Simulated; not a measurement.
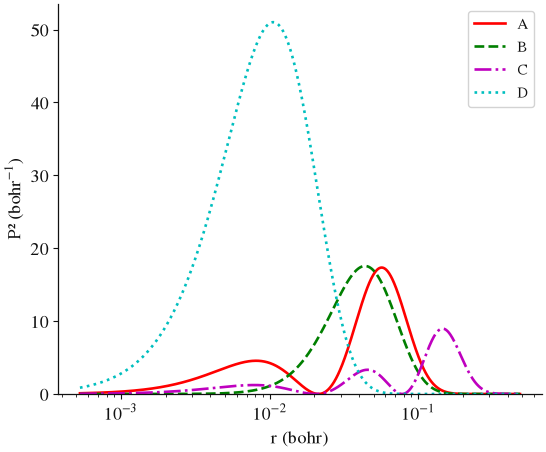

Am⁸³⁺ (Z = 95, 12 electrons); electrons: [Ne] 3s2. Level of theory: non-relativistic Kohn-Sham, exchange-only LDA, spin-polarised, spherical densities, point nucleus. Computed with the in-house radial solver.

```
Z 95
configuration [Ne] 3s2
relativity non-relativistic
functional lda,
spin polarised
nucleus point
```

The plot shows the radial probability densities P² of 3s, 2p, 2s and 1s.

Which curve belongs to which orbital?

Answer. A is 2s; B is 2p; C is 3s; D is 1s. 1s: outer maximum at 0.0106 bohr, ⟨r⟩ = 0.0159 bohr, 0 nodes, eigenvalue −115.5 keV; 2p: outer maximum at 0.0438 bohr, ⟨r⟩ = 0.0552 bohr, 0 nodes, eigenvalue −25.95 keV; 2s: outer maximum at 0.0567 bohr, ⟨r⟩ = 0.0656 bohr, 1 node, eigenvalue −26.42 keV; 3s: outer maximum at 0.146 bohr, ⟨r⟩ = 0.152 bohr, 2 nodes, eigenvalue −11.26 keV.

The run behind this took 0.08 s (wall time) on one thread (processor not recorded).
